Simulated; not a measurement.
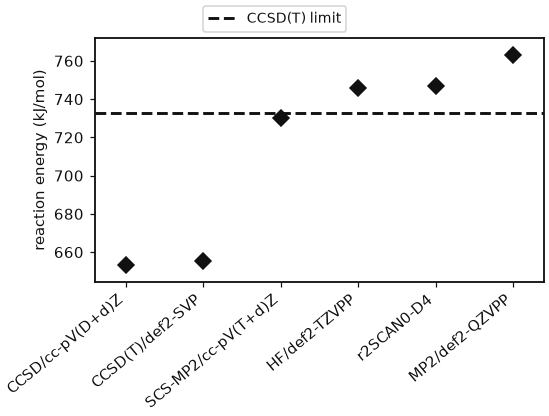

Electronic reaction energy of SiNH₅O₂ (N[SiH](O)O) → H₂O₂ (OO) + SiNH₃ (N[SiH]) [singlet] (SMILES in brackets) at several levels (functionals in def2-TZVPP unless a basis is named), isolated molecules at PBE0-D4 triple-zeta geometries, minima by their frequencies, no zero-point or thermal terms. The line is frozen-core CCSD(T) at the basis limit (scheme: direct). The distance of CCSD/cc-pV(D+d)Z, CCSD(T)/def2-SVP, SCS-MP2/cc-pV(T+d)Z and MP2/def2-QZVPP to the limit includes basis error. The limit lies 19.2 kJ/mol from CCSD(T)/def2-TZVPP, so the line itself is uncertain by a part of that.

**What do zero-point energy and temperature add?**

Zero-point change −9.7 kJ/mol; at 298.15 K and 1 bar the CCSD(T) limit plus thermal terms gives an enthalpy of reaction of 726.7 and a free energy of 679.5 kJ/mol (harmonic PBE0-D4 modes, ideal gas).

**Which level comes closest to the line (CCSD(T) limit), and which misses most?**

Closest SCS-MP2/cc-pV(T+d)Z (730.4 kJ/mol), against 733.0 kJ/mol; farthest CCSD/cc-pV(D+d)Z (653.3 kJ/mol).
